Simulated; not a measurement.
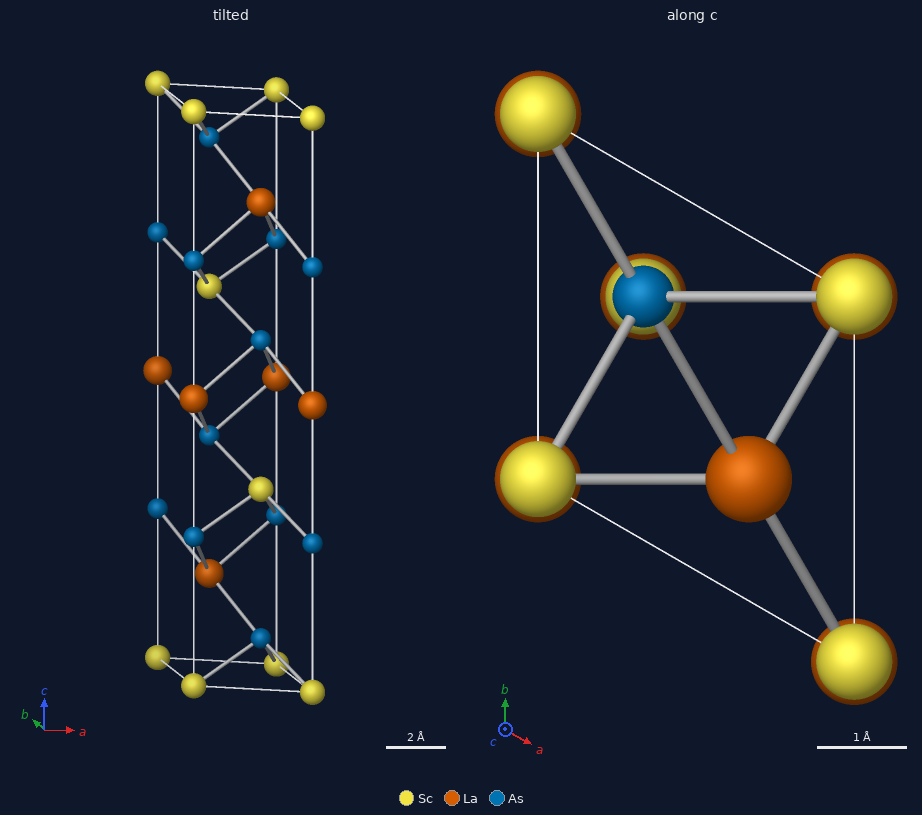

View slightly off an axis and along the c axis, drawn as a ball-and-stick model. The edges of the conventional unit cell are marked.

LaScAs2, space group R-3m (No. 166), a = 4.143 Å, b = 4.143 Å, c = 20.138 Å, α = 90.00°, β = 90.00°, γ = 120.00°. The structure was taken from a structure type filled with these elements by a generator (whether the compound takes this form wasn't checked). Earlier steps of the study may have refined or changed the cell and positions. It went into a calculation with the program.

This one geometry was computed with an electronic-structure code (DFT, plane waves, PAW) at three levels of theory: r2SCAN, PBE with spin-orbit coupling and PBE. It was relaxed beforehand with r2SCAN.

How does the band gap change with the level of theory?

All levels give a metal.

Collect the results in a table.

| level | cutoff (eV) | k-mesh of the run's cell | gap (eV) | pressure (GPa) |
| --- | --- | --- | --- | --- |
| r2SCAN | 500 | 8×8×8 | metal | 0.0 |
| PBE with spin-orbit coupling | 420 | 8×8×8 | metal | 0.0 |
| PBE | 420 | 8×8×8 | metal | 0.0 |

Gaps are taken on the k-mesh, the band path or extra points of each run.

Time and hardware: 3 timed runs behind this (inputs of 4 atoms) took 8.3 to 61 s of wall time each, on 2 threads of Arm Neoverse V2. Among them: PBE band structure, 8.3 s; r2SCAN single point, 19 s. The times give a sense of scale, and aren't a controlled comparison. The hosts were shared, and the program was a development build.
